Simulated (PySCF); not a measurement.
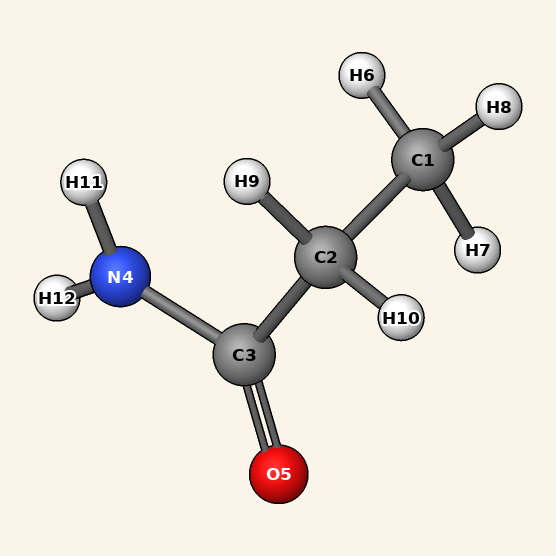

The questions are on isotropic NMR shieldings of the H atoms. Geometry: a frame of a GFN2-xTB molecular-dynamics simulation, not a minimum. Properties computed with GIAO PBE0/pcSseg-1 NMR shielding, non-relativistic, gas phase (PySCF 2.14.0).

List the isotropic NMR shieldings of the H atoms.

```json
{"atom": "H6", "σ (ppm)": "30.61"}
{"atom": "H7", "σ (ppm)": "28.00"}
{"atom": "H8", "σ (ppm)": "30.90"}
{"atom": "H9", "σ (ppm)": "28.68"}
{"atom": "H10", "σ (ppm)": "29.20"}
{"atom": "H11", "σ (ppm)": "27.61"}
{"atom": "H12", "σ (ppm)": "30.36"}
```

The PBE0/pcSseg-1 NMR shielding run behind this (12 atoms in its input) took 23 s (wall time) on one thread (processor not recorded).
